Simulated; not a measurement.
**Molecular dynamics, with input and output: C2H9NOSi (part 1 of 5)**

System: C2H9NOSi.
Method: RKS PBE-D4/6-31G.

It belongs to a series of runs on one base structure; here: dynamics from the start. Figures and captions count atoms from 1; the log counts them from 0 in places.

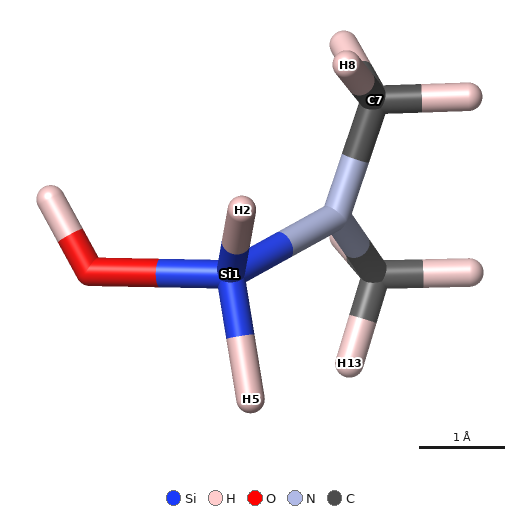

*The structure as given in the input (stick view, seen at a tilt; atoms are numbered from 1 in the order of the input).*

Bond lengths as drawn: C–H 1.10 to 1.11 Å, C–N 1.46 to 1.47 Å, H–O 0.98 Å, H–Si 1.50 to 1.52 Å, N–Si 1.77 Å and O–Si 1.76 Å.

Input
```yaml
crystal:
  periodic: [false, false, false]
  atoms:
    - { symbol: Si, position_ang: [0.143397, -0.082834, -0.146052] }
    - { symbol: H, position_ang: [-0.25095, 0.185466, 1.296476] }
    - { symbol: O, position_ang: [1.878452, -0.326037, -0.262714] }
    - { symbol: H, position_ang: [2.317397, -0.98694, 0.318385] }
    - { symbol: H, position_ang: [-0.04311, 1.057677, -1.108055] }
    - { symbol: "N", position_ang: [-0.94343, -1.390186, -0.649379] }
    - { symbol: C, position_ang: [-1.483337, -2.378956, 0.286469] }
    - { symbol: H, position_ang: [-1.336092, -2.035104, 1.323586] }
    - { symbol: H, position_ang: [-2.571388, -2.512095, 0.121573] }
    - { symbol: H, position_ang: [-1.003849, -3.375065, 0.177355] }
    - { symbol: C, position_ang: [-1.17865, -1.691527, -2.065023] }
    - { symbol: H, position_ang: [-2.261963, -1.831514, -2.254156] }
    - { symbol: H, position_ang: [-0.825072, -0.855708, -2.690577] }
    - { symbol: H, position_ang: [-0.654505, -2.613176, -2.393987] }
basis:
  gaussian: { orbitals: "6-31G" }
hamiltonian:
  xc: pbe
  dispersion: d4
md:
  timestep: 0.5
  n_steps: 166
  ensemble: nvt_langevin
  temperature: 400.0
  initial_velocities: maxwell_boltzmann
  seed: 131338
  friction: 0.02
  temperature_schedule:
    - { n_steps: 41, end_temperature: 400.0 }
    - { n_steps: 125, end_temperature: 1200.0 }
```

Machine: 1 thread of Arm Neoverse V2, 24 GiB of memory available, shared host.

Command:
```bash
dft run input.yaml --threads 1 --pin off --max-ram 2048MiB --backend cpu --events-out ev --progress --plain --runs-dir out
```

What the program printed
```
Engine: dft, aarch64-unknown-linux-gnu
Functional definition: PBE
  parameter kappa = 0.804
  parameter beta = 0.06672455060314922
  exchange = pbe_x(kappa = kappa, mu = beta*pi^2/3)
  correlation = pbe_c(beta = beta)
971 factors; integrals over basis functions are off by at most 1.5e-4 eV
mean field evaluation 1: about -13609.0394 eV, gradient 7.8e1 eV
mean field evaluation 2: about -13556.3345 eV, gradient 1.7e2 eV
mean field evaluation 4: about -13621.7410 eV, gradient 1.2e1 eV
mean field evaluation 8: about -13622.0546 eV, gradient 1.7e-1 eV
mean field evaluation 16: about -13622.0364 eV, gradient 4.7e-5 eV
mean field -13622.03635455 eV, -500.6006026818 hartree, gradient 4.7e-5 eV, S^2 0.000000; 0 other end points of the search recorded, 0 dependent functions left out
the calculation of the forces begins
reference -13622.03638809 eV, -500.6006039146 hartree; 25, 25 occupied and 42, 42 virtual orbitals, 971 factors
md step     0: t =     0.00 fs  T =   371.4 K (target 400.0 K)  F+E_penalty+E_count = -13622.31324906 eV  E_kin = 0.672152 eV  (26 SCF iters)
these checks for a lower state are left out or cut short: starts, cluster_reference, orbital_swaps, neighbouring_geometries, increment
971 factors; integrals over basis functions are off by at most 1.5e-4 eV
mean field -13622.01779973 eV, -500.5999208048 hartree, gradient 2.0e-5 eV, S^2 0.000000; 0 other end points of the search recorded, 0 dependent functions left out
the calculation of the forces begins
reference -13622.01783325 eV, -500.5999220365 hartree; 25, 25 occupied and 42, 42 virtual orbitals, 971 factors
md step     1: t =     0.50 fs  T =   376.9 K (target 400.0 K)  F+E_penalty+E_count = -13622.29464156 eV  E_kin = 0.682059 eV  (28 SCF iters, 3 dispersion substeps)
[... from here on the SCF iterations and repeated set-up lines of each step are left out, up to the last step ...]
md step     2: t =     1.00 fs  T =   360.4 K (target 400.0 K)  F+E_penalty+E_count = -13622.24086570 eV  E_kin = 0.652277 eV  (28 SCF iters, 3 dispersion substeps)
md step     3: t =     1.50 fs  T =   365.1 K (target 400.0 K)  F+E_penalty+E_count = -13622.16252633 eV  E_kin = 0.660652 eV  (28 SCF iters, 3 dispersion substeps)
md step     4: t =     2.00 fs  T =   317.2 K (target 400.0 K)  F+E_penalty+E_count = -13622.08080291 eV  E_kin = 0.574050 eV  (28 SCF iters, 3 dispersion substeps)
md step     5: t =     2.50 fs  T =   281.2 K (target 400.0 K)  F+E_penalty+E_count = -13622.01689120 eV  E_kin = 0.508848 eV  (28 SCF iters, 3 dispersion substeps)
md step     6: t =     3.00 fs  T =   240.5 K (target 400.0 K)  F+E_penalty+E_count = -13621.97848266 eV  E_kin = 0.435235 eV  (28 SCF iters, 3 dispersion substeps)
md step     7: t =     3.50 fs  T =   242.6 K (target 400.0 K)  F+E_penalty+E_count = -13621.96842325 eV  E_kin = 0.438998 eV  (29 SCF iters, 3 dispersion substeps)
md step     8: t =     4.00 fs  T =   246.2 K (target 400.0 K)  F+E_penalty+E_count = -13621.98262833 eV  E_kin = 0.445475 eV  (30 SCF iters, 3 dispersion substeps)
md step     9: t =     4.50 fs  T =   266.5 K (target 400.0 K)  F+E_penalty+E_count = -13622.00864900 eV  E_kin = 0.482252 eV  (29 SCF iters, 3 dispersion substeps)
md step    10: t =     5.00 fs  T =   280.9 K (target 400.0 K)  F+E_penalty+E_count = -13622.02870362 eV  E_kin = 0.508380 eV  (30 SCF iters, 3 dispersion substeps)
md step    11: t =     5.50 fs  T =   317.3 K (target 400.0 K)  F+E_penalty+E_count = -13622.02973742 eV  E_kin = 0.574144 eV  (29 SCF iters, 3 dispersion substeps)
md step    12: t =     6.00 fs  T =   299.9 K (target 400.0 K)  F+E_penalty+E_count = -13622.00694301 eV  E_kin = 0.542624 eV  (29 SCF iters, 3 dispersion substeps)
md step    13: t =     6.50 fs  T =   264.9 K (target 400.0 K)  F+E_penalty+E_count = -13621.96103705 eV  E_kin = 0.479346 eV  (29 SCF iters, 3 dispersion substeps)
md step    14: t =     7.00 fs  T =   255.6 K (target 400.0 K)  F+E_penalty+E_count = -13621.90271302 eV  E_kin = 0.462634 eV  (29 SCF iters, 3 dispersion substeps)
md step    15: t =     7.50 fs  T =   218.5 K (target 400.0 K)  F+E_penalty+E_count = -13621.84807018 eV  E_kin = 0.395396 eV  (30 SCF iters, 3 dispersion substeps)
md step    16: t =     8.00 fs  T =   199.7 K (target 400.0 K)  F+E_penalty+E_count = -13621.81291927 eV  E_kin = 0.361311 eV  (29 SCF iters, 3 dispersion substeps)
md step    17: t =     8.50 fs  T =   175.7 K (target 400.0 K)  F+E_penalty+E_count = -13621.80944801 eV  E_kin = 0.318009 eV  (23 SCF iters, 3 dispersion substeps)
md step    18: t =     9.00 fs  T =   212.6 K (target 400.0 K)  F+E_penalty+E_count = -13621.84429633 eV  E_kin = 0.384732 eV  (27 SCF iters, 3 dispersion substeps)
md step    19: t =     9.50 fs  T =   248.9 K (target 400.0 K)  F+E_penalty+E_count = -13621.91054922 eV  E_kin = 0.450429 eV  (30 SCF iters, 3 dispersion substeps)
md step    20: t =    10.00 fs  T =   299.3 K (target 400.0 K)  F+E_penalty+E_count = -13621.98460491 eV  E_kin = 0.541669 eV  (29 SCF iters, 3 dispersion substeps)
md step    21: t =    10.50 fs  T =   338.9 K (target 400.0 K)  F+E_penalty+E_count = -13622.04144209 eV  E_kin = 0.613246 eV  (28 SCF iters, 3 dispersion substeps)
md step    22: t =    11.00 fs  T =   371.5 K (target 400.0 K)  F+E_penalty+E_count = -13622.06491119 eV  E_kin = 0.672328 eV  (28 SCF iters, 3 dispersion substeps)
md step    23: t =    11.50 fs  T =   371.3 K (target 400.0 K)  F+E_penalty+E_count = -13622.04582735 eV  E_kin = 0.671886 eV  (28 SCF iters, 3 dispersion substeps)
md step    24: t =    12.00 fs  T =   332.7 K (target 400.0 K)  F+E_penalty+E_count = -13621.99031664 eV  E_kin = 0.602045 eV  (28 SCF iters, 3 dispersion substeps)
md step    25: t =    12.50 fs  T =   299.7 K (target 400.0 K)  F+E_penalty+E_count = -13621.91581771 eV  E_kin = 0.542317 eV  (28 SCF iters, 3 dispersion substeps)
md step    26: t =    13.00 fs  T =   254.2 K (target 400.0 K)  F+E_penalty+E_count = -13621.84376856 eV  E_kin = 0.460046 eV  (29 SCF iters, 3 dispersion substeps)
md step    27: t =    13.50 fs  T =   231.1 K (target 400.0 K)  F+E_penalty+E_count = -13621.79738400 eV  E_kin = 0.418264 eV  (29 SCF iters, 3 dispersion substeps)
md step    28: t =    14.00 fs  T =   223.0 K (target 400.0 K)  F+E_penalty+E_count = -13621.78345048 eV  E_kin = 0.403494 eV  (29 SCF iters, 3 dispersion substeps)
md step    29: t =    14.50 fs  T =   238.7 K (target 400.0 K)  F+E_penalty+E_count = -13621.79838160 eV  E_kin = 0.431989 eV  (29 SCF iters, 3 dispersion substeps)
md step    30: t =    15.00 fs  T =   240.2 K (target 400.0 K)  F+E_penalty+E_count = -13621.83525904 eV  E_kin = 0.434617 eV  (29 SCF iters, 3 dispersion substeps)
md step    31: t =    15.50 fs  T =   287.8 K (target 400.0 K)  F+E_penalty+E_count = -13621.88319495 eV  E_kin = 0.520869 eV  (29 SCF iters, 3 dispersion substeps)
md step    32: t =    16.00 fs  T =   302.6 K (target 400.0 K)  F+E_penalty+E_count = -13621.92931508 eV  E_kin = 0.547551 eV  (29 SCF iters, 3 dispersion substeps)
md step    33: t =    16.50 fs  T =   313.4 K (target 400.0 K)  F+E_penalty+E_count = -13621.96215049 eV  E_kin = 0.567110 eV  (29 SCF iters, 3 dispersion substeps)
md step    34: t =    17.00 fs  T =   345.6 K (target 400.0 K)  F+E_penalty+E_count = -13621.97539081 eV  E_kin = 0.625494 eV  (28 SCF iters, 3 dispersion substeps)
md step    35: t =    17.50 fs  T =   326.0 K (target 400.0 K)  F+E_penalty+E_count = -13621.96554917 eV  E_kin = 0.589884 eV  (29 SCF iters, 3 dispersion substeps)
md step    36: t =    18.00 fs  T =   318.0 K (target 400.0 K)  F+E_penalty+E_count = -13621.93376936 eV  E_kin = 0.575467 eV  (29 SCF iters, 3 dispersion substeps)
md step    37: t =    18.50 fs  T =   333.5 K (target 400.0 K)  F+E_penalty+E_count = -13621.88638341 eV  E_kin = 0.603558 eV  (28 SCF iters, 3 dispersion substeps)
md step    38: t =    19.00 fs  T =   331.8 K (target 400.0 K)  F+E_penalty+E_count = -13621.83179510 eV  E_kin = 0.600432 eV  (29 SCF iters, 3 dispersion substeps)
md step    39: t =    19.50 fs  T =   313.2 K (target 400.0 K)  F+E_penalty+E_count = -13621.78231882 eV  E_kin = 0.566822 eV  (29 SCF iters, 3 dispersion substeps)
md step    40: t =    20.00 fs  T =   307.3 K (target 400.0 K)  F+E_penalty+E_count = -13621.76122758 eV  E_kin = 0.556177 eV  (30 SCF iters, 3 dispersion substeps)
md step    41: t =    20.50 fs  T =   315.8 K (target 400.0 K)  F+E_penalty+E_count = -13621.77624531 eV  E_kin = 0.571396 eV  (29 SCF iters, 3 dispersion substeps)
md step    42: t =    21.00 fs  T =   349.8 K (target 403.2 K)  F+E_penalty+E_count = -13621.81670984 eV  E_kin = 0.633068 eV  (28 SCF iters, 3 dispersion substeps)
md step    43: t =    21.50 fs  T =   363.7 K (target 409.6 K)  F+E_penalty+E_count = -13621.86282911 eV  E_kin = 0.658252 eV  (29 SCF iters, 3 dispersion substeps)
md step    44: t =    22.00 fs  T =   373.8 K (target 416.0 K)  F+E_penalty+E_count = -13621.89144048 eV  E_kin = 0.676470 eV  (29 SCF iters, 3 dispersion substeps)
md step    45: t =    22.50 fs  T =   391.3 K (target 422.4 K)  F+E_penalty+E_count = -13621.89394145 eV  E_kin = 0.708146 eV  (29 SCF iters, 3 dispersion substeps)
md step    46: t =    23.00 fs  T =   375.5 K (target 428.8 K)  F+E_penalty+E_count = -13621.87371897 eV  E_kin = 0.679486 eV  (29 SCF iters, 3 dispersion substeps)
md step    47: t =    23.50 fs  T =   330.7 K (target 435.2 K)  F+E_penalty+E_count = -13621.83913650 eV  E_kin = 0.598521 eV  (28 SCF iters, 3 dispersion substeps)
md step    48: t =    24.00 fs  T =   319.4 K (target 441.6 K)  F+E_penalty+E_count = -13621.79708294 eV  E_kin = 0.578010 eV  (29 SCF iters, 3 dispersion substeps)
md step    49: t =    24.50 fs  T =   270.2 K (target 448.0 K)  F+E_penalty+E_count = -13621.75462513 eV  E_kin = 0.488956 eV  (29 SCF iters, 3 dispersion substeps)
md step    50: t =    25.00 fs  T =   261.3 K (target 454.4 K)  F+E_penalty+E_count = -13621.72963930 eV  E_kin = 0.472788 eV  (29 SCF iters, 3 dispersion substeps)
md step    51: t =    25.50 fs  T =   278.2 K (target 460.8 K)  F+E_penalty+E_count = -13621.72676771 eV  E_kin = 0.503456 eV  (29 SCF iters, 3 dispersion substeps)
md step    52: t =    26.00 fs  T =   314.5 K (target 467.2 K)  F+E_penalty+E_count = -13621.74073162 eV  E_kin = 0.569201 eV  (28 SCF iters, 3 dispersion substeps)
md step    53: t =    26.50 fs  T =   320.7 K (target 473.6 K)  F+E_penalty+E_count = -13621.77228454 eV  E_kin = 0.580309 eV  (28 SCF iters, 3 dispersion substeps)
md step    54: t =    27.00 fs  T =   351.7 K (target 480.0 K)  F+E_penalty+E_count = -13621.81747948 eV  E_kin = 0.636443 eV  (28 SCF iters, 3 dispersion substeps)
md step    55: t =    27.50 fs  T =   377.0 K (target 486.4 K)  F+E_penalty+E_count = -13621.86384059 eV  E_kin = 0.682321 eV  (28 SCF iters, 3 dispersion substeps)
md step    56: t =    28.00 fs  T =   411.7 K (target 492.8 K)  F+E_penalty+E_count = -13621.90308362 eV  E_kin = 0.745097 eV  (28 SCF iters, 3 dispersion substeps)
md step    57: t =    28.50 fs  T =   415.8 K (target 499.2 K)  F+E_penalty+E_count = -13621.92371219 eV  E_kin = 0.752535 eV  (28 SCF iters, 3 dispersion substeps)
md step    58: t =    29.00 fs  T =   434.9 K (target 505.6 K)  F+E_penalty+E_count = -13621.91917652 eV  E_kin = 0.787019 eV  (28 SCF iters, 3 dispersion substeps)
md step    59: t =    29.50 fs  T =   422.3 K (target 512.0 K)  F+E_penalty+E_count = -13621.89435875 eV  E_kin = 0.764122 eV  (28 SCF iters, 3 dispersion substeps)
md step    60: t =    30.00 fs  T =   412.4 K (target 518.4 K)  F+E_penalty+E_count = -13621.85732302 eV  E_kin = 0.746242 eV  (28 SCF iters, 3 dispersion substeps)
md step    61: t =    30.50 fs  T =   378.2 K (target 524.8 K)  F+E_penalty+E_count = -13621.82019048 eV  E_kin = 0.684437 eV  (28 SCF iters, 3 dispersion substeps)
md step    62: t =    31.00 fs  T =   392.3 K (target 531.2 K)  F+E_penalty+E_count = -13621.80621594 eV  E_kin = 0.709984 eV  (28 SCF iters, 3 dispersion substeps)
md step    63: t =    31.50 fs  T =   408.3 K (target 537.6 K)  F+E_penalty+E_count = -13621.82644293 eV  E_kin = 0.738950 eV  (27 SCF iters, 3 dispersion substeps)
md step    64: t =    32.00 fs  T =   423.8 K (target 544.0 K)  F+E_penalty+E_count = -13621.86778359 eV  E_kin = 0.767013 eV  (28 SCF iters, 3 dispersion substeps)
md step    65: t =    32.50 fs  T =   479.1 K (target 550.4 K)  F+E_penalty+E_count = -13621.91202737 eV  E_kin = 0.866932 eV  (27 SCF iters, 3 dispersion substeps)
md step    66: t =    33.00 fs  T =   501.2 K (target 556.8 K)  F+E_penalty+E_count = -13621.93565210 eV  E_kin = 0.907002 eV  (27 SCF iters, 3 dispersion substeps)
md step    67: t =    33.50 fs  T =   522.3 K (target 563.2 K)  F+E_penalty+E_count = -13621.92580232 eV  E_kin = 0.945254 eV  (28 SCF iters, 3 dispersion substeps)
md step    68: t =    34.00 fs  T =   538.2 K (target 569.6 K)  F+E_penalty+E_count = -13621.87880082 eV  E_kin = 0.973900 eV  (28 SCF iters, 3 dispersion substeps)
md step    69: t =    34.50 fs  T =   480.8 K (target 576.0 K)  F+E_penalty+E_count = -13621.79904551 eV  E_kin = 0.870088 eV  (28 SCF iters, 3 dispersion substeps)
md step    70: t =    35.00 fs  T =   455.6 K (target 582.4 K)  F+E_penalty+E_count = -13621.70396981 eV  E_kin = 0.824477 eV  (28 SCF iters, 3 dispersion substeps)
md step    71: t =    35.50 fs  T =   392.6 K (target 588.8 K)  F+E_penalty+E_count = -13621.61174305 eV  E_kin = 0.710490 eV  (29 SCF iters, 3 dispersion substeps)
md step    72: t =    36.00 fs  T =   330.2 K (target 595.2 K)  F+E_penalty+E_count = -13621.54354508 eV  E_kin = 0.597488 eV  (29 SCF iters, 3 dispersion substeps)
md step    73: t =    36.50 fs  T =   319.2 K (target 601.6 K)  F+E_penalty+E_count = -13621.50547054 eV  E_kin = 0.577685 eV  (29 SCF iters, 3 dispersion substeps)
md step    74: t =    37.00 fs  T =   340.4 K (target 608.0 K)  F+E_penalty+E_count = -13621.48937254 eV  E_kin = 0.615964 eV  (29 SCF iters, 3 dispersion substeps)
md step    75: t =    37.50 fs  T =   331.9 K (target 614.4 K)  F+E_penalty+E_count = -13621.48186895 eV  E_kin = 0.600581 eV  (29 SCF iters, 3 dispersion substeps)
md step    76: t =    38.00 fs  T =   347.0 K (target 620.8 K)  F+E_penalty+E_count = -13621.48282388 eV  E_kin = 0.627893 eV  (29 SCF iters, 3 dispersion substeps)
md step    77: t =    38.50 fs  T =   385.7 K (target 627.2 K)  F+E_penalty+E_count = -13621.48834274 eV  E_kin = 0.697923 eV  (27 SCF iters, 3 dispersion substeps)
md step    78: t =    39.00 fs  T =   383.8 K (target 633.6 K)  F+E_penalty+E_count = -13621.49438567 eV  E_kin = 0.694459 eV  (29 SCF iters, 3 dispersion substeps)
md step    79: t =    39.50 fs  T =   356.8 K (target 640.0 K)  F+E_penalty+E_count = -13621.51182193 eV  E_kin = 0.645653 eV  (29 SCF iters, 3 dispersion substeps)
md step    80: t =    40.00 fs  T =   377.3 K (target 646.4 K)  F+E_penalty+E_count = -13621.54040234 eV  E_kin = 0.682816 eV  (28 SCF iters, 3 dispersion substeps)
md step    81: t =    40.50 fs  T =   391.5 K (target 652.8 K)  F+E_penalty+E_count = -13621.58130467 eV  E_kin = 0.708431 eV  (28 SCF iters, 3 dispersion substeps)
md step    82: t =    41.00 fs  T =   396.2 K (target 659.2 K)  F+E_penalty+E_count = -13621.62337619 eV  E_kin = 0.717064 eV  (28 SCF iters, 3 dispersion substeps)
md step    83: t =    41.50 fs  T =   411.7 K (target 665.6 K)  F+E_penalty+E_count = -13621.64977581 eV  E_kin = 0.744996 eV  (27 SCF iters, 3 dispersion substeps)
md step    84: t =    42.00 fs  T =   454.9 K (target 672.0 K)  F+E_penalty+E_count = -13621.65535239 eV  E_kin = 0.823234 eV  (27 SCF iters, 3 dispersion substeps)
md step    85: t =    42.50 fs  T =   424.7 K (target 678.4 K)  F+E_penalty+E_count = -13621.64869221 eV  E_kin = 0.768630 eV  (27 SCF iters, 3 dispersion substeps)
md step    86: t =    43.00 fs  T =   442.9 K (target 684.8 K)  F+E_penalty+E_count = -13621.64855344 eV  E_kin = 0.801483 eV  (27 SCF iters, 3 dispersion substeps)
md step    87: t =    43.50 fs  T =   487.9 K (target 691.2 K)  F+E_penalty+E_count = -13621.66777962 eV  E_kin = 0.882947 eV  (27 SCF iters, 3 dispersion substeps)
md step    88: t =    44.00 fs  T =   505.0 K (target 697.6 K)  F+E_penalty+E_count = -13621.71229050 eV  E_kin = 0.913832 eV  (28 SCF iters, 3 dispersion substeps)
md step    89: t =    44.50 fs  T =   549.3 K (target 704.0 K)  F+E_penalty+E_count = -13621.77154530 eV  E_kin = 0.994032 eV  (27 SCF iters, 3 dispersion substeps)
md step    90: t =    45.00 fs  T =   553.3 K (target 710.4 K)  F+E_penalty+E_count = -13621.83231502 eV  E_kin = 1.001289 eV  (28 SCF iters, 3 dispersion substeps)
md step    91: t =    45.50 fs  T =   591.3 K (target 716.8 K)  F+E_penalty+E_count = -13621.88478502 eV  E_kin = 1.070052 eV  (27 SCF iters, 3 dispersion substeps)
md step    92: t =    46.00 fs  T =   611.2 K (target 723.2 K)  F+E_penalty+E_count = -13621.91021165 eV  E_kin = 1.106062 eV  (27 SCF iters, 3 dispersion substeps)
md step    93: t =    46.50 fs  T =   582.0 K (target 729.6 K)  F+E_penalty+E_count = -13621.89427572 eV  E_kin = 1.053175 eV  (27 SCF iters, 3 dispersion substeps)
md step    94: t =    47.00 fs  T =   549.6 K (target 736.0 K)  F+E_penalty+E_count = -13621.83484524 eV  E_kin = 0.994587 eV  (27 SCF iters, 3 dispersion substeps)
md step    95: t =    47.50 fs  T =   524.1 K (target 742.4 K)  F+E_penalty+E_count = -13621.74208400 eV  E_kin = 0.948377 eV  (27 SCF iters, 3 dispersion substeps)
md step    96: t =    48.00 fs  T =   482.6 K (target 748.8 K)  F+E_penalty+E_count = -13621.63283421 eV  E_kin = 0.873411 eV  (27 SCF iters, 3 dispersion substeps)
md step    97: t =    48.50 fs  T =   394.4 K (target 755.2 K)  F+E_penalty+E_count = -13621.53162957 eV  E_kin = 0.713700 eV  (28 SCF iters, 3 dispersion substeps)
md step    98: t =    49.00 fs  T =   362.7 K (target 761.6 K)  F+E_penalty+E_count = -13621.46682998 eV  E_kin = 0.656299 eV  (28 SCF iters, 3 dispersion substeps)
```

The PBE-D4/6-31G dynamics run behind this (14 atoms in its input) took 9.7 min (wall time) on one thread of Arm Neoverse V2. The machine was shared with other jobs. The program was a development build.
